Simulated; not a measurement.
# Mg3ZnBr2N2, from a guessed structure to a relaxed one

Starting from a made-up structure for Mg3ZnBr2N2, the aim is the relaxed cell, its shortest contacts and, where a second run follows, its electronic structure.

Main program and level: unnamed code; DFT, PBE, plane-wave PAW, files of the set soft_1, scalar-relativistic, no spin, cell and ions relaxed at zero pressure; PAW set soft_1, in the first sound run; inputs show where later runs differ.

**1. Set-up**

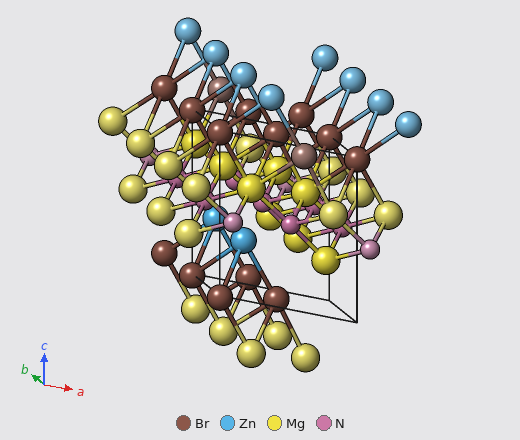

Start, viewed slightly off an axis; bromine brown, zinc blue, magnesium yellow, nitrogen pink. 1×2×1 cells are drawn. Some periodic images of atoms are drawn too.

**2. Relaxation of the guess**

The guessed cell has no reason to be at equilibrium. It is relaxed with the atoms, within the space group of the guess.

Contents of input.yaml:

```yaml
crystal:
  lattice:
    - [6.051, 0.0, 0.0]
    - [0.0, 3.424, 0.0]
    - [-1.900573106, 0.0, 6.623722735]
  atoms:
    - { symbol: Br, position: [0.5131, 0.5, 0.9956] }
    - { symbol: Br, position: [0.0006, 0.0, 0.9887] }
    - { symbol: Zn, position: [0.2739, 0.5, 0.3118] }
    - { symbol: Mg, position: [0.2287, 0.0, 0.688] }
    - { symbol: Mg, position: [0.7261, 0.5, 0.676] }
    - { symbol: Mg, position: [0.773, 0.0, 0.34] }
    - { symbol: "N", position: [0.9944, 0.5, 0.5092] }
    - { symbol: "N", position: [0.5165, 0.0, 0.515] }
kpoints:
  mp_grid: { grid: [5, 8, 4] }
scf:
  occupations: { method: fermi_dirac, width: 0.05 }
hamiltonian:
  xc: pbe
  pseudopotentials: { kind: paw, paw: { folder: soft_1 } }
relax:
  f_tol: 0.015
  max_steps: 70
  cell: {}
output:
  forces: true
  stress: true
```

Started as:

```sh
$ dft run input.yaml --threads 4 --pin off --max-ram 10240MiB --backend cpu --events-out ev --progress --plain --runs-dir out
```

Numbers of over 12 decimals in the logs are rounded to 6 here.

The log of the run:

```text
Engine: dft, x86_64-unknown-linux-gnu
Pseudopotentials: kind: paw
Pseudopotential: Br, paw, valence charge 7, recommended cutoff 420 eV (normal), soft_1/Br.paw
Pseudopotential: Zn, paw, valence charge 12, recommended cutoff 420 eV (normal), soft_1/Zn.paw
Pseudopotential: Mg, paw, valence charge 10, recommended cutoff 420 eV (normal), soft_1/Mg.paw
Pseudopotential: N, paw, valence charge 5, recommended cutoff 420 eV (normal), soft_1/N.paw
Functional definition: PBE
  parameter kappa = 0.804
  parameter beta = 0.066725
  exchange = pbe_x(kappa = kappa, mu = beta*pi^2/3)
  correlation = pbe_c(beta = beta)
Crystal: 8 atoms, lattice volume = 137.234 Å³
Basis set: ecut = 420 eV, 2677 PW (Γ), exchange–correlation on 90×48×96 points (8 copies of the dense FFT grid, shifted against one another)
Bands: 41, of which v1, the nominal top of the filled ones, is band 33 counted from 1 (32 counted from 0)
Symmetry: 2 space group operations
Space group: Pm (ITA 6), of the structure as read, at distance tolerance 5.2e-5 Å
k-points: 55 of 160 (time reversal used)
Non-local potential: Br, projectors of the file, l = 0: 2, l = 1: 2, l = 2: 2
Non-local potential: Zn, projectors of the file, l = 0: 2, l = 1: 2, l = 2: 3, l = 3: 1
Non-local potential: Mg, projectors of the file, l = 0: 3, l = 1: 2, l = 2: 1
Non-local potential: N, projectors of the file, l = 0: 2, l = 1: 2, l = 2: 1
PAW form: soft (Blöchl's): semilocal exchange-correlation on the pseudo side does not see the compensation charge
PAW one-centre angular grid: Br, 110 points (default); XC on 64 Gauss nodes
PAW one-centre angular grid: Zn, 590 points (default); XC on 64 Gauss nodes
PAW one-centre angular grid: Mg, 110 points (default); XC on 64 Gauss nodes
PAW one-centre angular grid: N, 110 points (default); XC on 64 Gauss nodes
Initial density: superposition of atomic densities (chi_scale 0.1, normalization cell, long waves kept (reshape's long-wave potential 0.20 eV rms))
Initial wavefunctions: pseudopotential atomic-orbital guess
Functional: x = pbe(κ = 0.804, μ = 0.219515), c = pbe(β = 0.066725)
SCF iter   1: F=—  HF=-15434.922101 eV  |F-HF|=—  |Δ(HF+E_count)|=         —  Δρ=8.14e-2  dr2=2.27e1  ethr=3.10e-3  ⟨swp⟩=7.3  Hψ=10557  notcnv=0  defer=15
preconditioner: auto → Kerker (q_TF=auto, 2.415 Å⁻¹)  [metal: Δε(μ)=0.044 eV  Ē_g=10.670 eV  σ=0.050 eV  W_gap=0.21  n_scr=30 (ndim 8)  ℏωp=20.5 eV  f_vac=0.000  D(μ)=1.77/eV (n_scr^D=6)]
SCF iter   2: F=—  HF=-15431.599225 eV  |F-HF|=—  |Δ(HF+E_count)|=    3.32e0  Δρ=3.55e-2  dr2=5.93e0  ethr=3.10e-3  ⟨swp⟩=3.0  Hψ=4328  notcnv=0  defer=125
preconditioner: auto → Resta (q_TF=auto, 2.415 Å⁻¹)  ε∞=4.9  [insulator: Δε(μ)=0.299 eV  Ē_g=10.406 eV  σ=0.050 eV  W_gap=0.79  n_scr=30 (ndim 8)  ℏωp=20.5 eV  f_vac=0.000  D(μ)=0.23/eV (n_scr^D=0)  ε∞_Penn≈4.9]
SCF iter   3: F=—  HF=-15430.225852 eV  |F-HF|=—  |Δ(HF+E_count)|=    1.37e0  Δρ=1.81e-2  dr2=1.97e0  ethr=3.10e-3  ⟨swp⟩=3.8  Hψ=4004  notcnv=0  defer=154
SCF iter   4: F=—  HF=-15429.606755 eV  |F-HF|=—  |Δ(HF+E_count)|=   6.19e-1  Δρ=1.76e-2  dr2=2.83e-1  ethr=2.99e-3  ⟨swp⟩=3.2  Hψ=3918  notcnv=0  defer=170
SCF iter   5: F=—  HF=-15429.488111 eV  |F-HF|=—  |Δ(HF+E_count)|=   1.19e-1  Δρ=4.96e-3  dr2=5.07e-2  ethr=4.28e-4  ⟨swp⟩=2.9  Hψ=4005  notcnv=0  defer=161
SCF iter   6: F=—  HF=-15429.474230 eV  |F-HF|=—  |Δ(HF+E_count)|=   1.39e-2  Δρ=1.33e-3  dr2=3.72e-3  ethr=7.68e-5  ⟨swp⟩=2.2  Hψ=3932  notcnv=0  defer=155
SCF iter   7: F=—  HF=-15429.474112 eV  |F-HF|=—  |Δ(HF+E_count)|=   1.18e-4  Δρ=3.02e-4  dr2=1.88e-4  ethr=5.63e-6  ⟨swp⟩=2.1  Hψ=2931  notcnv=0  defer=155
SCF iter   8: F=—  HF=-15429.474145 eV  |F-HF|=—  |Δ(HF+E_count)|=   3.26e-5  Δρ=8.99e-5  dr2=1.16e-5  ethr=2.84e-7  ⟨swp⟩=2.2  Hψ=3749  notcnv=0  defer=155
SCF iter   9: F=—  HF=-15429.474134 eV  |F-HF|=—  |Δ(HF+E_count)|=   1.09e-5  Δρ=3.09e-5  dr2=1.38e-6  ethr=1.75e-8  ⟨swp⟩=2.5  Hψ=3729  notcnv=0  defer=155
SCF iter  10: F=-15429.474134 eV  HF=-15429.474134 eV  |F-HF|=1.76e-8  |Δ(HF+E_count)|=   1.15e-7  Δρ=7.63e-6  dr2=5.19e-8  ethr=1.52e-10  ⟨swp⟩=3.0  Hψ=9861  notcnv=0
SCF 1 converged in 10 iterations: F = -15429.474134 eV  dr2 = 5.19e-8
  greatest PAW one-centre occupation: 1.000 electrons in one spin orbital (limit 2), on the Mg atom at site 4 (counted from 0), in its partial waves of l = 0
relax step   1: F+E_penalty+E_count = -15429.47413401 eV  Δ(F+E_penalty+E_count) = +0.000e0 eV  max|allowed force component| = 2.451e0 eV/Å  Δτ_max = 0.0000 Å  P = -6.945 GPa  Ω = 137.234 Å³  (10 SCF iters, dr2 threshold 1.00e-7 eV, accepted)
Crystal: 8 atoms, lattice volume = 131.860 Å³
Basis set: ecut = 420 eV, 2575 PW (Γ), exchange–correlation on 90×48×96 points (8 copies of the dense FFT grid, shifted against one another)
Initial density: handed on by an earlier stage of this run
Initial wavefunctions: those handed on with the density
iter 1 solved again at ethr=4.72e-4 eV; its pass at ethr=3.10e-3 eV (dr2=3.12e-1 eV) is discarded
SCF iter   1: F=—  HF=-15430.510047 eV  |F-HF|=—  |Δ(HF+E_count)|=         —  Δρ=1.81e-2  dr2=3.15e-1  ethr=4.72e-4  ⟨swp⟩=1.8  Hψ=11490  notcnv=0
preconditioner: auto → Resta (q_TF=auto, 2.431 Å⁻¹)  ε∞=4.7  [insulator: Δε(μ)=1.130 eV  Ē_g=10.909 eV  σ=0.050 eV  W_gap=1.00  n_scr=30 (ndim 8)  ℏωp=21.0 eV  f_vac=0.001  D(μ)=0.00/eV (n_scr^D=0)  ε∞_Penn≈4.7]
SCF iter   2: F=—  HF=-15430.445781 eV  |F-HF|=—  |Δ(HF+E_count)|=   6.43e-2  Δρ=8.67e-3  dr2=7.13e-2  ethr=4.72e-4  ⟨swp⟩=3.1  Hψ=3463  notcnv=0
SCF iter   3: F=—  HF=-15430.433019 eV  |F-HF|=—  |Δ(HF+E_count)|=   1.28e-2  Δρ=2.90e-3  dr2=5.15e-3  ethr=1.08e-4  ⟨swp⟩=3.1  Hψ=3950  notcnv=0
SCF iter   4: F=—  HF=-15430.430389 eV  |F-HF|=—  |Δ(HF+E_count)|=   2.63e-3  Δρ=8.70e-4  dr2=7.76e-4  ethr=7.80e-6  ⟨swp⟩=2.0  Hψ=3701  notcnv=0  defer=24
SCF iter   5: F=—  HF=-15430.430345 eV  |F-HF|=—  |Δ(HF+E_count)|=   4.45e-5  Δρ=2.05e-4  dr2=5.82e-5  ethr=1.18e-6  ⟨swp⟩=2.1  Hψ=3261  notcnv=0  defer=24
SCF iter   6: F=—  HF=-15430.430348 eV  |F-HF|=—  |Δ(HF+E_count)|=   3.49e-6  Δρ=5.05e-5  dr2=3.87e-6  ethr=8.81e-8  ⟨swp⟩=2.0  Hψ=2996  notcnv=0  defer=24
SCF iter   7: F=-15430.430349 eV  HF=-15430.430349 eV  |F-HF|=1.34e-7  |Δ(HF+E_count)|=   5.76e-7  Δρ=1.21e-5  dr2=2.31e-7  ethr=1.21e-9  ⟨swp⟩=5.0  Hψ=8901  notcnv=0
SCF 2 converged in 7 iterations: F = -15430.430349 eV  dr2 = 2.31e-7
  greatest PAW one-centre occupation: 1.000 electrons in one spin orbital (limit 2), on the Mg atom at site 5 (counted from 0), in its partial waves of l = 0
[...]
relax step  28: F+E_penalty+E_count = -15430.99117407 eV  Δ(F+E_penalty+E_count) = -2.828e-5 eV  max|allowed force component| = 2.367e-2 eV/Å  Δτ_max = 0.0067 Å  P = +0.027 GPa  Ω = 159.807 Å³  energy of the carried Pulay correction = -1.290e-2 eV  (7 SCF iters, dr2 threshold 3.02e-8 eV, accepted)
relax step  29: F+E_penalty+E_count = -15430.99125740 eV  Δ(F+E_penalty+E_count) = -8.333e-5 eV  max|allowed force component| = 1.832e-3 eV/Å  Δτ_max = 0.0027 Å  P = +0.002 GPa  Ω = 159.823 Å³  energy of the carried Pulay correction = -1.292e-2 eV  (6 SCF iters, dr2 threshold 3.50e-8 eV, accepted)
relax step  30: F+E_penalty+E_count = -15431.01503155 eV  Δ(F+E_penalty+E_count) = -2.377e-2 eV  max|allowed force component| = 2.572e-3 eV/Å  Δτ_max = 0.0000 Å  P = +0.085 GPa  Ω = 159.823 Å³  stress off target by 3.21e-1 GPa  SCF on the basis re-selected at this cell (its energy is not comparable with the rows above)  (10 SCF iters)
relax step  31: F+E_penalty+E_count = -15431.01830491 eV  Δ(F+E_penalty+E_count) = -3.273e-3 eV  max|allowed force component| = 1.200e-2 eV/Å  Δτ_max = 0.0353 Å  P = +0.073 GPa  Ω = 162.238 Å³  energy of the carried Pulay correction = -1.411e-3 eV  (8 SCF iters, dr2 threshold 2.58e-7 eV, accepted)
relax step  32: F+E_penalty+E_count = -15431.01868144 eV  Δ(F+E_penalty+E_count) = -3.765e-4 eV  max|allowed force component| = 2.135e-2 eV/Å  Δτ_max = 0.0720 Å  P = +0.067 GPa  Ω = 167.425 Å³  energy of the carried Pulay correction = -5.043e-3 eV  (9 SCF iters, dr2 threshold 9.00e-8 eV, accepted)
relax step  33: F+E_penalty+E_count = -15431.01840678 eV  Δ(F+E_penalty+E_count) = +2.747e-4 eV  max|allowed force component| = 9.117e-3 eV/Å  Δτ_max = 0.0058 Å  P = +0.012 GPa  Ω = 167.980 Å³  energy of the carried Pulay correction = -5.487e-3 eV  (7 SCF iters, dr2 threshold 5.51e-8 eV, accepted)
relax step  34: F+E_penalty+E_count = -15431.02524094 eV  Δ(F+E_penalty+E_count) = -6.834e-3 eV  max|allowed force component| = 8.844e-3 eV/Å  Δτ_max = 0.0000 Å  P = +0.020 GPa  Ω = 167.980 Å³  stress off target by 7.83e-2 GPa  SCF on the basis re-selected at this cell (its energy is not comparable with the rows above)  (10 SCF iters)
relax step  35: F+E_penalty+E_count = -15431.02476635 eV  Δ(F+E_penalty+E_count) = +4.746e-4 eV  max|allowed force component| = 5.193e-3 eV/Å  Δτ_max = 0.0268 Å  P = +0.023 GPa  Ω = 170.002 Å³  energy of the carried Pulay correction = -1.110e-3 eV  (9 SCF iters, dr2 threshold 1.53e-8 eV, accepted)
relax step  36: F+E_penalty+E_count = -15431.02425979 eV  Δ(F+E_penalty+E_count) = +5.066e-4 eV  max|allowed force component| = 2.832e-3 eV/Å  Δτ_max = 0.0127 Å  P = +0.004 GPa  Ω = 171.026 Å³  energy of the carried Pulay correction = -1.713e-3 eV  (11 SCF iters, accepted)
iter 1 solved again at ethr=1.16e-6 eV; its pass at ethr=3.10e-3 eV (dr2=7.65e-4 eV) is discarded
SCF iter   1: F=—  HF=-15431.021072 eV  |F-HF|=—  |Δ(HF+E_count)|=         —  Δρ=2.30e-4  dr2=3.48e-6  ethr=1.16e-6  ⟨swp⟩=3.8  Hψ=16313  notcnv=0
preconditioner: auto → Resta (q_TF=auto, 2.328 Å⁻¹)  ε∞=3.9  [insulator: Δε(μ)=1.672 eV  Ē_g=10.804 eV  σ=0.050 eV  W_gap=1.00  n_scr=44 (ndim 8)  ℏωp=18.4 eV  f_vac=0.226  D(μ)=0.00/eV (n_scr^D=0)  ε∞_Penn≈3.9]
SCF iter   2: F=—  HF=-15431.024497 eV  |F-HF|=—  |Δ(HF+E_count)|=   3.43e-3  Δρ=1.21e-4  dr2=1.91e-6  ethr=5.27e-9  ⟨swp⟩=3.0  Hψ=4636  notcnv=0
SCF iter   3: F=—  HF=-15431.025899 eV  |F-HF|=—  |Δ(HF+E_count)|=   1.40e-3  Δρ=3.80e-5  dr2=1.68e-7  ethr=2.89e-9  ⟨swp⟩=2.9  Hψ=3617  notcnv=0
SCF iter   4: F=—  HF=-15431.026080 eV  |F-HF|=—  |Δ(HF+E_count)|=   1.82e-4  Δρ=3.84e-6  dr2=1.79e-8  ethr=2.54e-10  ⟨swp⟩=2.4  Hψ=3459  notcnv=0
SCF iter   5: F=—  HF=-15431.026081 eV  |F-HF|=—  |Δ(HF+E_count)|=   2.03e-7  Δρ=2.51e-6  dr2=7.20e-9  ethr=2.72e-11  ⟨swp⟩=2.0  Hψ=3300  notcnv=0
SCF iter   6: F=—  HF=-15431.026081 eV  |F-HF|=—  |Δ(HF+E_count)|=   8.56e-8  Δρ=1.14e-6  dr2=2.02e-9  ethr=1.09e-11  ⟨swp⟩=2.0  Hψ=3174  notcnv=0
SCF iter   7: F=—  HF=-15431.026081 eV  |F-HF|=—  |Δ(HF+E_count)|=   8.17e-9  Δρ=4.48e-7  dr2=5.05e-10  ethr=3.07e-12  ⟨swp⟩=2.0  Hψ=3162  notcnv=0
SCF iter   8: F=—  HF=-15431.026081 eV  |F-HF|=—  |Δ(HF+E_count)|=   1.77e-9  Δρ=2.15e-7  dr2=1.23e-10  ethr=1.00e-12  ⟨swp⟩=2.0  Hψ=3156  notcnv=0
SCF iter   9: F=-15431.026081 eV  HF=-15431.026081 eV  |F-HF|=5.09e-11  |Δ(HF+E_count)|=  4.04e-10  Δρ=1.43e-7  dr2=5.23e-11  ethr=1.00e-12  ⟨swp⟩=5.0  Hψ=8301  notcnv=0
SCF 37 converged in 9 iterations: F = -15431.026081 eV  dr2 = 5.23e-11
relax step  37: F+E_penalty+E_count = -15431.02608069 eV  Δ(F+E_penalty+E_count) = -1.821e-3 eV  max|allowed force component| = 3.084e-3 eV/Å  Δτ_max = 0.0000 Å  P = +0.003 GPa  Ω = 171.026 Å³  stress off target by 1.82e-2 GPa  SCF on the basis re-selected at this cell (its energy is not comparable with the rows above)  (9 SCF iters)
basis re-selected at this cell: Δ(F+E_penalty+E_count) = -1.821e-3 eV, ΔP = -0.001 GPa vs the last step (what re-selecting the basis moved, of the pressure what is left beyond the Pulay correction that the steps carried, after the strain that the cell walked since its last selection, with what the two solves' SCF thresholds leave and, on support functions, any second-order correction that the steps lacked; it is no m [...]
SCF converged after 9 iterations
Free energy (F): -15431.026081 eV
Harris-Foulkes:  -15431.026081 eV  (|F-HF|=5.09e-11)
Internal energy: -15431.026081 eV  (E = F + TS)
E sigma→0 (E₀):  -15431.026081 eV
Fermi energy:    4.703431 eV
--- Per-component energies (eV) ---
  E_band       = -1158.896194
  E_kinetic    = 878.832779
  E_local      = -12936.948175  (includes V_loc(G=0)·N_el)
  E_nonlocal   = 1578.953094
  E_hartree    = 5222.754427
  E_xc         = -672.850893
  E_vxc        = -524.848453  (∫ρ·V_xc dr)
  E_paw        = -7683.499925  (= ΣΔE_a)
  E_vpaw       = -600.395114  (= ΣTr[D̂ρ^β])
  E_aug_tail   = 0.000994  (compensation charges beyond the density's cutoff)
  E_ewald      = -1818.268382
  E_smearing   = -0.000000  (= −TS)
  E_closure    = 0.000000  (closes the sum)
  Σ components = -15431.026081   (vs F -15431.026081, Δ=0.00e0)
--- Forces (eV/Å), atoms counted from 1 ---
  atom   1  Br     0.00098254     0.00000000    -0.00012316
  atom   2  Br    -0.00042909     0.00000000     0.00085105
  atom   3  Zn     0.00308393     0.00000000     0.00029544
  atom   4  Mg    -0.00212620     0.00000000     0.00054852
  atom   5  Mg     0.00033663     0.00000000     0.00017050
  atom   6  Mg    -0.00042731     0.00000000    -0.00148114
  atom   7  N     -0.00121817     0.00000000     0.00188735
  atom   8  N     -0.00020209     0.00000000    -0.00214379
  max |Σ_I F_I| component: 4.78e-6 eV/Å
--- Stress (GPa, compression-positive) ---
       -0.003056       0.000000       0.003964
        0.000000      -0.005327       0.000000
        0.003963       0.000000       0.017474
  P = ⅓ Tr σ = 0.0030 GPa (0.030 kbar)
--- Relaxed structure (33 steps of the walk, 31 accepted, 4 SCFs on fresh bases) ---
  F+E_penalty+E_count = -15431.02608069 eV   max|allowed force component| = 3.084e-3 eV/Å   (the final SCF, on the basis selected at the relaxed cell)
  cell:  # Å, volume = 171.0259 Å³
    - [5.525131, 6.594500277986002e-17, 0.265346]
    - [3.731543373297649e-17, 3.385459, -1.666975108756917e-17]
    - [-1.444941, -5.2960431967623596e-17, 9.073880]
  atoms:
    - { symbol: Br, position: [0.537949, 0.5, 1.177942] }
    - { symbol: Br, position: [-0.043527, -1.036020205821487e-18, 0.831399] }
    - { symbol: Zn, position: [0.336402, 0.5, 0.409385] }
    - { symbol: Mg, position: [0.172284, 5.451935779747438e-18, 0.596853] }
    - { symbol: Mg, position: [0.719676, 0.5, 0.625284] }
    - { symbol: Mg, position: [0.787101, -5.336347361424614e-19, 0.376234] }
    - { symbol: N, position: [1.001125, 0.5, 0.479283] }
    - { symbol: N, position: [0.515290, 1.0336036919086763e-18, 0.527919] }
```

Run time: 1.8 min. Hardware: 4 threads of AMD EPYC 9B45 (Zen 5), shared host; peak memory 0.69 GiB; 6.3 min of CPU time.

Step by step (22 of 37):

```csv
step,energy less that of the first step (eV),largest force component (eV/Å),pressure (GPa),volume (Å³)
1,0.0000,2.4505,-6.94,137.23
3,-1.1148,0.6029,4.03,119.92
4,-1.2253,0.3016,0.06,123.86
6,-1.2497,0.1978,0.00,124.96
8,-1.2623,0.0397,-0.08,125.48
10,-1.2648,0.0383,0.08,125.53
11,-1.2762,0.1468,0.51,126.45
13,-1.3004,0.0740,0.10,128.74
15,-1.3348,0.1810,0.64,133.07
16,-1.3841,0.1191,0.16,138.18
18,-1.4065,0.2334,0.34,146.90
20,-1.4176,0.0401,-0.01,145.36
22,-1.4178,0.0069,0.00,145.44
23*,-1.4683,0.0089,0.43,145.44
25,-1.5160,0.0788,0.15,156.18
27,-1.5170,0.0171,-0.05,159.82
28,-1.5170,0.0237,0.03,159.81
30*,-1.5409,0.0026,0.09,159.82
32,-1.5445,0.0213,0.07,167.42
34*,-1.5511,0.0088,0.02,167.98
35,-1.5506,0.0052,0.02,170.00
37*,-1.5519,0.0031,0.00,171.03
```

Relaxation steps marked * repeat the geometry before them on a plane-wave basis chosen anew for their cell, so energy and pressure can jump there. Other such steps can lie between the rows shown. Relaxation steps 12, 18 were tried and not accepted.

Forces are held to the 2 operations that the run works with; a distortion that breaks them can't arise in this run.

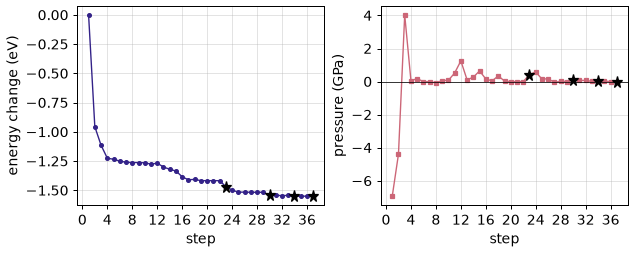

Energy and pressure along the relaxation. Stars mark steps on a basis chosen anew.

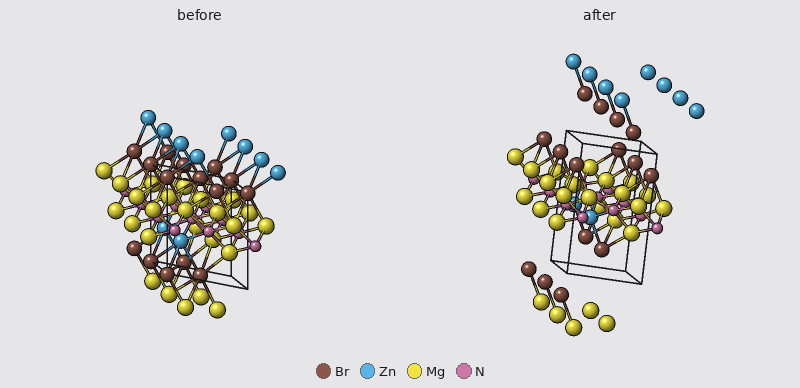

The structure before and after the relaxation, drawn at the same scale. Bonds to atoms that aren't drawn are left out.

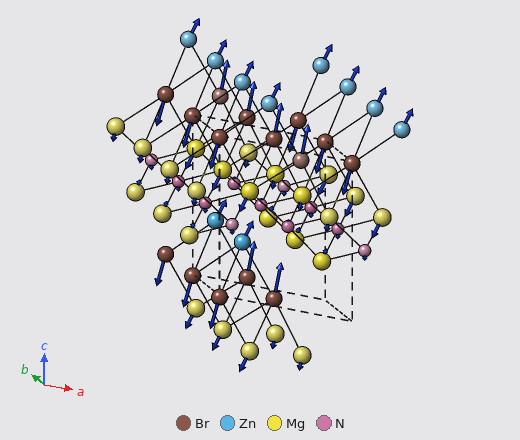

Displacements in the relaxation, scaled, measured against the changing cell; the longest in the cell stands for 1.67 Å. 1×2×1 cells are drawn. Some periodic images of atoms are drawn too.

```csv
cell as run,before,after,change
a (Å),6.051,5.531,-8.6 %
b (Å),3.424,3.385,-1.1 %
c (Å),6.891,9.188,+33.3 %
β (°),106.01,96.30,-9.2 %
volume (Å³/atom),17.15,21.38,+24.6 %
```

The atoms that moved most (Å, as changes of fractional coordinates times the final cell):

```csv
atom,dx,dy,dz,length
Br1,-0.126,0.000,1.661,1.666
Br2,-0.017,0.000,-1.439,1.439
Zn3,0.204,0.000,0.902,0.925
Mg4,-0.180,0.000,-0.842,0.861
Mg5,0.038,0.000,-0.462,0.463
Mg6,0.026,0.000,0.333,0.334
N7,0.080,0.000,-0.270,0.281
N8,-0.025,0.000,0.117,0.120
```

Numbers from this step:

```
free energy         : -15431.0261 eV
Fermi energy        : 4.703 eV
gap by band count   : 1.675 eV
electrons           : 66
symmetry operations : 2
pressure            : 0.003031 GPa
```

Shortest distances by pair of elements, guess and relaxed (not always the same contact):

```csv
pair,guess (Å),relaxed (Å)
N–Zn,2.432,2.028
Mg–N,2.213,2.065
Br–Zn,2.930,2.507
Br–Mg,2.789,2.576
Mg–Zn,3.162,2.646
```

The relaxation ends with a largest force component of 0.0031 eV/Å and a pressure of 0.00 GPa.

(Continued in part 2 of 2.)

[Logs are printed without paths, hosts, clocks, repeated set-up lines and the standing remarks that a program may print on its own settings, such as how far it seeks lower states.]

[Hosts, paths, dates, database ids (printed as entryN), source tags and the programs' standing remarks are cut or masked in the printed files.]
